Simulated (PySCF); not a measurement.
# Ge2NH7: NMR shifts, electronic excitations and K edges in gas and solvents

Aim: compute the NMR shifts, electronic excitations and K edges of Ge2NH7 (`[GeH3][NH][GeH3]`), and see what a dielectric continuum does where one was used.

The runs use PySCF 2.14.0, with density-fitted response routines of our own; the level of theory stands in each step. All values are computed, except where a source is named. Atoms count from 0, in the outputs and in this text.

**1. Starting geometry**

10 atoms, charge 0, multiplicity 1; geometry from: GFN2-xTB. The atoms were then displaced at random by about 0.01 Å, so the start is not that level's minimum.

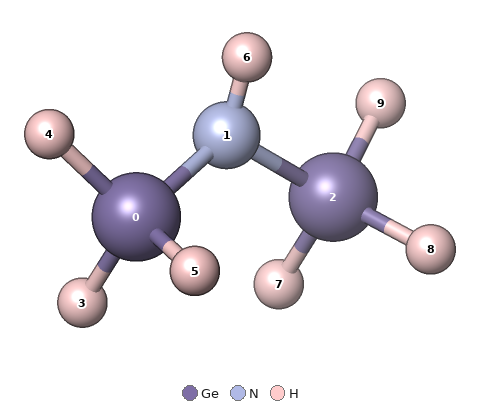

As it starts; germanium purple, nitrogen light blue, hydrogen pink, atoms numbered; sticks join atoms by distance.

**2. Optimising the geometry at PBE0-D3(BJ)/def2-SVP**

What the job is given:

```
{"job": {"xc": "PBE0", "basis": "def2-SVP", "d3": "d3bj", "grid": 1, "shake": 0.01, "kind": "geom"}, "charge": 0, "multiplicity": 1}
Ge    -1.592560    -0.041990     0.002800
N      0.043460     0.715270    -0.058710
Ge     1.575290    -0.240040    -0.080850
H     -1.649590    -0.994130    -1.128040
H     -2.584160     1.103510    -0.194600
H     -1.912890    -0.724910     1.288520
H      0.130400     1.609380     0.412270
H      1.498300    -1.206120    -1.201850
H      1.843980    -0.985850     1.226150
H      2.698190     0.743950    -0.286750
```

Command:

```bash
> OMP_NUM_THREADS=1 python probes_run.py task.json out
```

The driver reads the jobs from task.json and runs them one after another.

What it wrote:

```text
step   0  E = -4211.80311199  max force = 0.019416
step   1  E = -4211.80813756  max force = 0.005996
step   2  E = -4211.80870575  max force = 0.000880
step   3  E = -4211.80873875  max force = 0.001284
step   4  E = -4211.80876696  max force = 0.000840
step   5  E = -4211.80878064  max force = 0.000595
step   6  E = -4211.80881643  max force = 0.000670
step   7  E = -4211.80884076  max force = 0.000594
step   8  E = -4211.80886206  max force = 0.000410
step   9  E = -4211.80886919  max force = 0.000390
optimisation converged
```

It took 52 s on 1 thread of Arm Neoverse V1, shared host; peak memory 0.48 GiB.

The steps of the relaxation:

```
step  energy from step 0 (eV)  largest force component (eV/Å)
   0                   0.0000                          0.9984
   1                  -0.1368                          0.3083
   2                  -0.1522                          0.0453
   3                  -0.1531                          0.0660
   4                  -0.1539                          0.0432
   5                  -0.1543                          0.0306
   6                  -0.1552                          0.0345
   7                  -0.1559                          0.0305
   8                  -0.1565                          0.0211
   9                  -0.1567                          0.0201
```

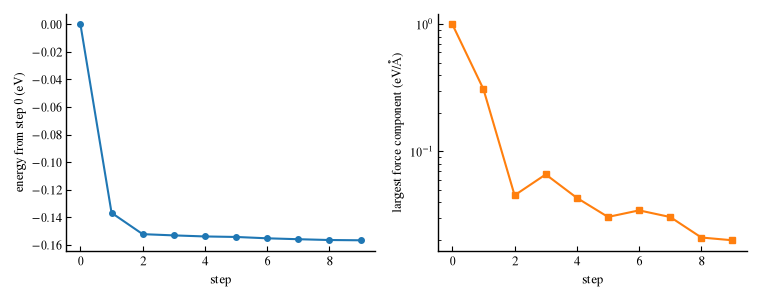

Energy and force, step by step.

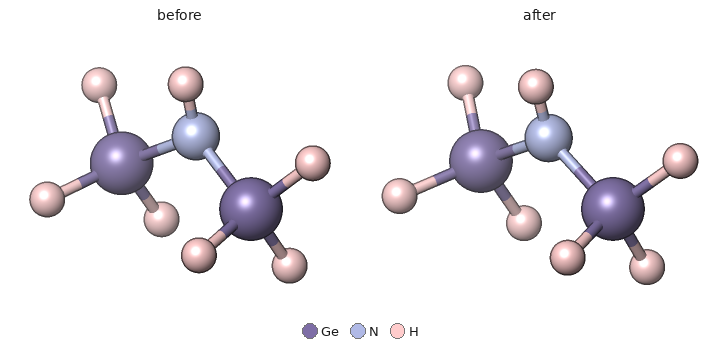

The geometry before (left) and after (right).

Close pairs (by a distance rule), those that changed most:

```
  bond  before (Å)  after (Å)  change (Å)
Ge0–H3       1.479      1.539      +0.059
Ge0–H5       1.491      1.548      +0.057
Ge2–H7       1.482      1.539      +0.057
Ge2–H9       1.507      1.541      +0.034
Ge0–N1       1.804      1.834      +0.030
N1–Ge2       1.805      1.834      +0.028
Ge2–H8       1.529      1.548      +0.019
Ge0–H4       1.528      1.541      +0.013
```

The end geometry stands in the next job.

```
                         at the end point                 value
  point group (found at 0.08 Å tolerance)                    Cs
rotational constants (GHz, main isotopes)  21.302, 1.171, 1.142
                        dipole moment (D)                  0.67
```

**3. Shielding tensors: PBE0/pcSseg-1 in cyclohexane**

What the job is given:

```
{"job": {"kind": "nmr", "xc": "PBE0", "basis": "pcSseg-1", "solvent": "cyclohexane", "pop": true}, "charge": 0, "multiplicity": 1}
Ge    -1.629151    -0.423274    -0.401689
N      0.061648     0.274649    -0.271890
Ge     1.641457    -0.638324    -0.453042
H     -1.596439    -1.462419    -1.536215
H     -2.598205     0.727859    -0.733002
H     -2.105806    -1.115394     0.898080
H      0.127384     1.153244     0.233288
H      1.443087    -1.652265    -1.593456
H      2.056107    -1.400014     0.828924
H      2.743439     0.380126    -0.802555
```

Level: GIAO PBE0/pcSseg-1 NMR shielding, non-relativistic, IEF-PCM cyclohexane.

What it wrote:

```text
coarse grid: 37256 points
cycle   1  E = -4211.8194454179  dE = -1.380e+00  |g| = 1.235e+00  |ddm| = 2.984e+00
cycle   2  E = -4211.7226112352  dE =  9.683e-02  |g| = 1.338e+00  |ddm| = 1.190e+00
cycle   3  E = -4211.9111880388  dE = -1.886e-01  |g| = 2.457e-01  |ddm| = 8.766e-01
cycle   4  E = -4211.9231202551  dE = -1.193e-02  |g| = 7.930e-02  |ddm| = 2.209e-01
cycle   5  E = -4211.9241087178  dE = -9.885e-04  |g| = 5.265e-03  |ddm| = 5.771e-02
cycle   6  E = -4211.9241140333  dE = -5.315e-06  |g| = 1.021e-03  |ddm| = 6.274e-03
final grid: 74672 points
cycle   7  E = -4211.9240830586  dE = -1.495e-07  |g| = 8.458e-04  |ddm| = 1.997e-03
cycle   8  E = -4211.9240830682  dE = -9.568e-09  |g| = 1.010e-03  |ddm| = 1.461e-03
cycle   9  E = -4211.9240832057  dE = -1.376e-07  |g| = 1.445e-04  |ddm| = 6.550e-04
cycle  10  E = -4211.9240832099  dE = -4.193e-09  |g| = 4.872e-05  |ddm| = 1.512e-04
cycle  11  E = -4211.9240832104  dE = -4.839e-10  |g| = 1.363e-06  |ddm| = 3.431e-05
converged SCF energy = -4211.9240832104

GIAO shielding tensors (ppm)
atom      isotropic    diamagn.    paramagn.     s11        s22        s33       span
  0 Ge    1457.233    2755.528   -1298.295   1328.403   1386.274   1657.022    328.619
  1 N      282.763     329.065     -46.302    254.659    265.614    328.017     73.359
  2 Ge    1457.175    2755.420   -1298.245   1328.440   1386.331   1656.754    328.313
  3 H       26.717      28.449      -1.732     20.293     23.245     36.614     16.321
  4 H       26.451      27.896      -1.445     19.824     21.960     37.569     17.745
  5 H       26.381      28.175      -1.794     19.549     21.978     37.615     18.065
  6 H       32.458      34.209      -1.751     20.718     30.000     46.656     25.939
  7 H       26.713      28.378      -1.664     20.288     23.228     36.624     16.336
  8 H       26.381      28.107      -1.726     19.546     21.984     37.612     18.067
  9 H       26.452      27.817      -1.365     19.829     21.964     37.562     17.733
```

Run time: 12 s. Hardware: 1 thread of Arm Neoverse V1, shared host; peak memory 0.81 GiB.

Shifts follow as δ = σ(reference) − σ, with reference shieldings (ppm) from runs at the same level and on the same kind of geometry: ¹H TMS 31.26, ¹⁵N NH3 266.9, ⁷³Ge GeMe4 1330. The references are single molecules in the same continuum, so shifts against H2O, NH3, PH3, H3PO4 or CFCl3 are not on the usual liquid scales and can be off by tens of ppm. Atoms listed in one row are averaged.

```
                 atoms                            environment  σ (ppm)  δ (ppm)
H3, H4, H5, H7, H8, H9    hydrogen on a germanium bonded to N    26.52     4.74
                    H6  hydrogen on a nitrogen bonded to 2 Ge    32.46    -1.20
              Ge0, Ge2             germanium bonded to N, 3 H     1457     -127
                    N1             nitrogen bonded to 2 Ge, H    282.8    -15.9
```

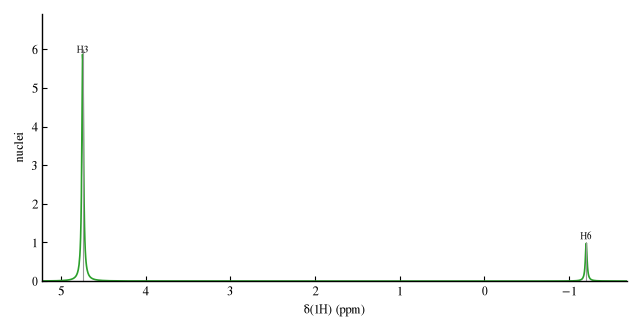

¹H lines at the computed shifts, without couplings. Lines are broadened to a width of 0.02 ppm (Lorentzian).

The run also stored atomic charges by several schemes (e):

```
   atoms  Mulliken    IAO  Hirshfeld  ESP fit
Ge0, Ge2      0.44   0.61       0.34     0.38
      N1     -0.95  -0.87      -0.34    -0.72
```

Hirshfeld charges:

```
atom  value (e)
 Ge0       0.34
  N1      -0.34
 Ge2       0.34
  H3      -0.07
  H4      -0.07
  H5      -0.08
  H6       0.11
  H7      -0.07
  H8      -0.08
  H9      -0.07
```

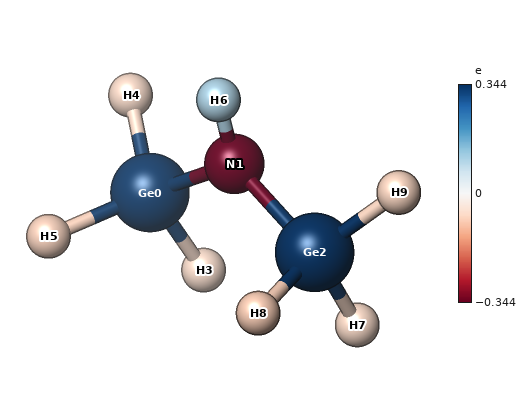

Hirshfeld charges, as colours on the atoms.

Mayer bond orders: Ge0–N1 0.88, N1–Ge2 0.88.

**4. NMR shieldings: PBE0/pcSseg-1 in dichloromethane**

The job, as its differences from that of step 3:

```diff
@@ -1,2 +1,2 @@
-{"job": {"kind": "nmr", "xc": "PBE0", "basis": "pcSseg-1", "solvent": "cyclohexane", "pop": true}, "charge": 0, "multiplicity": 1}
+{"job": {"kind": "nmr", "xc": "PBE0", "basis": "pcSseg-1", "solvent": "dichloromethane", "pop": false}, "charge": 0, "multiplicity": 1}
 Ge    -1.629151    -0.423274    -0.401689
```

Level: GIAO PBE0/pcSseg-1 NMR shielding, non-relativistic, IEF-PCM dichloromethane.

What it wrote:

```text
coarse grid: 37256 points
cycle   1  E = -4211.8212599311  dE = -1.382e+00  |g| = 1.234e+00  |ddm| = 2.983e+00
cycle   2  E = -4211.7273286194  dE =  9.393e-02  |g| = 1.333e+00  |ddm| = 1.186e+00
cycle   3  E = -4211.9133126136  dE = -1.860e-01  |g| = 2.389e-01  |ddm| = 8.627e-01
cycle   4  E = -4211.9244070797  dE = -1.109e-02  |g| = 7.814e-02  |ddm| = 2.115e-01
cycle   5  E = -4211.9253648498  dE = -9.578e-04  |g| = 4.952e-03  |ddm| = 5.637e-02
cycle   6  E = -4211.9253694857  dE = -4.636e-06  |g| = 8.439e-04  |ddm| = 5.976e-03
final grid: 74672 points
cycle   7  E = -4211.9253385352  dE = -1.070e-07  |g| = 7.501e-04  |ddm| = 1.829e-03
cycle   8  E = -4211.9253385455  dE = -1.033e-08  |g| = 9.071e-04  |ddm| = 1.260e-03
cycle   9  E = -4211.9253386292  dE = -8.366e-08  |g| = 7.239e-05  |ddm| = 5.259e-04
cycle  10  E = -4211.9253386304  dE = -1.237e-09  |g| = 1.846e-05  |ddm| = 8.393e-05
cycle  11  E = -4211.9253386305  dE = -7.913e-11  |g| = 1.471e-06  |ddm| = 1.399e-05
converged SCF energy = -4211.9253386305

GIAO shielding tensors (ppm)
atom      isotropic    diamagn.    paramagn.     s11        s22        s33       span
  0 Ge    1457.119    2755.506   -1298.387   1328.732   1386.056   1656.570    327.837
  1 N      283.293     329.354     -46.061    255.367    266.616    327.895     72.528
  2 Ge    1457.069    2755.399   -1298.330   1328.790   1386.086   1656.330    327.540
  3 H       26.731      28.467      -1.736     20.310     23.259     36.623     16.314
  4 H       26.450      27.892      -1.441     19.823     21.953     37.575     17.753
  5 H       26.410      28.210      -1.801     19.580     22.006     37.643     18.062
  6 H       32.151      33.997      -1.846     20.391     29.538     46.524     26.134
  7 H       26.726      28.395      -1.669     20.304     23.242     36.633     16.329
  8 H       26.410      28.142      -1.733     19.577     22.012     37.641     18.064
  9 H       26.450      27.812      -1.361     19.827     21.956     37.568     17.740
```

Wall time 10 s (1 thread of Arm Neoverse V1, shared host); peak memory 0.81 GiB.

Key values: δ Ge0 -128, N1 -15.1, H3 4.71, H6 -0.91 ppm (means over like atoms).

[end of part 1 of 2]
